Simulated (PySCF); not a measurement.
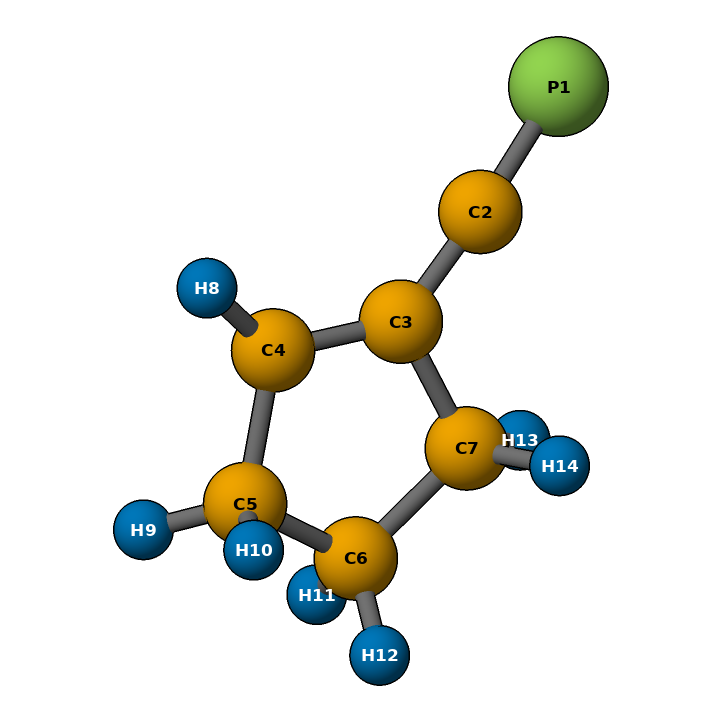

Geometry: a distorted geometry made from a computed GFN2-xTB structure, not a minimum. Properties computed with GIAO PBE0/pcSseg-1 NMR shielding, non-relativistic, gas phase (PySCF 2.14.0). Principal shieldings σ11 ≤ σ22 ≤ σ33, span Ω = σ33 − σ11, skew κ = 3(σiso − σ22)/Ω.

Give the shielding tensors of the P atoms.

| atom | σ11 | σ22 | σ33 | σiso | Ω | κ |
| --- | --- | --- | --- | --- | --- | --- |
| P1 | 45.7 | 74.9 | 549.6 | 223.4 | 503.9 | 0.88 |

Shieldings and span in ppm.

Time and hardware: the PBE0/pcSseg-1 NMR shielding run behind this (14 atoms in its input) needed 72 s of wall time on one thread (processor not recorded).
